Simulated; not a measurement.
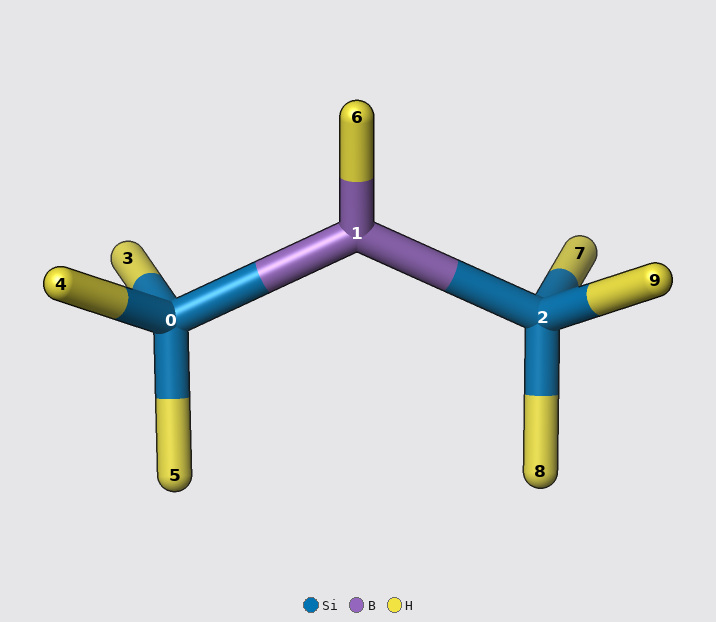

The picture shows the input geometry. Atoms are numbered from 0, in the order of the input.

Input:

```yaml
crystal:
  periodic: [false, false, false]
  atoms:
    - {symbol: Si, position_ang: [-1.227908, 1.011641, -0.794536]}
    - {symbol: B, position_ang: [0.497432, 0.009617, -0.588293]}
    - {symbol: Si, position_ang: [1.087800, -0.927564, 1.084188]}
    - {symbol: H, position_ang: [-2.189943, 0.011111, -1.351175]}
    - {symbol: H, position_ang: [-1.137667, 2.140774, -1.761275]}
    - {symbol: H, position_ang: [-1.792518, 1.523651, 0.483223]}
    - {symbol: H, position_ang: [1.170717, -0.137731, -1.568434]}
    - {symbol: H, position_ang: [0.633577, -2.342354, 0.916393]}
    - {symbol: H, position_ang: [0.474058, -0.397130, 2.331383]}
    - {symbol: H, position_ang: [2.567552, -0.943214, 1.251626]}
basis:
  gaussian: {orbitals: "6-31G*"}
hamiltonian: {xc: {name: PBE}, dispersion: d3bjatm}
md: {timestep: 1 fs, n_steps: 30, ensemble: nvt_langevin, temperature: 500, initial_velocities: maxwell_boltzmann, friction: 0.01, seed: 579}
```

It was started with:

```sh
dft run in.yaml --threads 2 --pin off --events-out ev --progress --plain --max-ram 4352MiB
```

What the program printed (its end):

```
mean field -16532.79523179 eV, -607.5690184371 hartree, gradient 2.5e-5 eV, S^2 0.000000; 1 other end points of the search recorded, 0 dependent functions left out
the calculation of the forces begins
reference -16532.79527229 eV, -607.5690199256 hartree; 20, 20 occupied and 47, 47 virtual orbitals, 869 factors
md step    30: t =    30.00 fs  T =   280.3 K  F+E_penalty+E_count = -16532.98387834 eV  E_kin = 0.362349 eV  (24 SCF iters, 3 dispersion substeps)
Total energy: -16532.98391884 eV, -607.5759525585 hartree
Atom 0 at    -1.322849     0.903114    -0.866291 Å, force     1.094764    -0.195647     0.625581 eV/Å
Atom 1 at     0.617696     0.195546    -0.640164 Å, force    -0.524646    -0.169833     0.109753 eV/Å
Atom 2 at     1.050600    -0.873332     1.069403 Å, force    -0.098010     0.530503    -0.675921 eV/Å
Atom 3 at    -2.011940    -0.450262    -0.898675 Å, force    -0.237186     0.311437    -0.252787 eV/Å
Atom 4 at    -1.597646     1.889662    -1.952206 Å, force    -0.150781    -0.236198    -0.350776 eV/Å
Atom 5 at    -1.768070     1.623685     0.377384 Å, force    -0.029183    -0.167101     0.082187 eV/Å
Atom 6 at     1.466483     0.240154    -1.506992 Å, force    -0.148361     0.044003     0.123437 eV/Å
Atom 7 at     1.048598    -2.330016     0.962105 Å, force    -0.410656    -0.913995    -0.483580 eV/Å
Atom 8 at     0.178874    -0.593821     2.221187 Å, force    -0.255552     0.265501     0.455463 eV/Å
Atom 9 at     2.469654    -0.784439     1.414797 Å, force     0.759611     0.531331     0.366643 eV/Å
Dipole moment:    -0.009063     0.061107    -0.123780 e Å
```

The calculation finished and met its thresholds.

Run time: the run behind this (10 atoms in its input) needed 36 s of wall time on 2 threads of Intel Xeon Platinum 8375C. The host was shared with other jobs. The program was a development build.
